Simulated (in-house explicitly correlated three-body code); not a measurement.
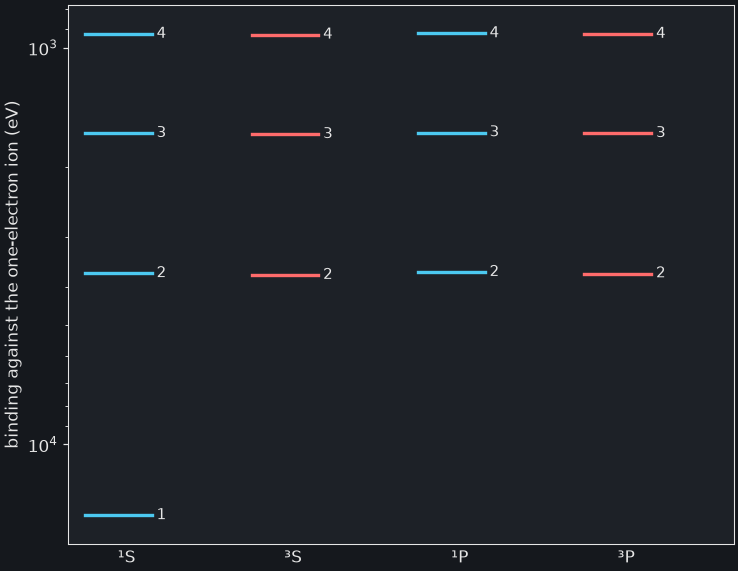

Two electrons around a point charge Z = 33.928. Computed variationally in 260 exponentially correlated functions with an in-house code, non-relativistic, converged to about 10⁻⁸ of the energy. The plot shows the bound S and P states that converged, by term and principal number n, on a logarithmic scale of binding.

Q: How do singlets and triplets lie?

A: The ground state is bound by 15.09 keV. The n = 2 states drawn run, from the deepest, 2 ³S (3743 eV), 2 ³P (3709 eV), 2 ¹S (3704 eV), 2 ¹P (3680 eV). Exchange puts 2 ³S below 2 ¹S by 38.7 eV and 2 ³P below 2 ¹P by 29.3 eV. Quantum defects n − (Z − 1)/√(2 E(binding)): 2 ³S 0.015, 2 ³P 0.006, 2 ¹S 0.004, 2 ¹P −0.002.

Time and hardware: the run behind this took 72 s (wall time) on one thread of Arm Neoverse N1. The host was shared with other jobs.
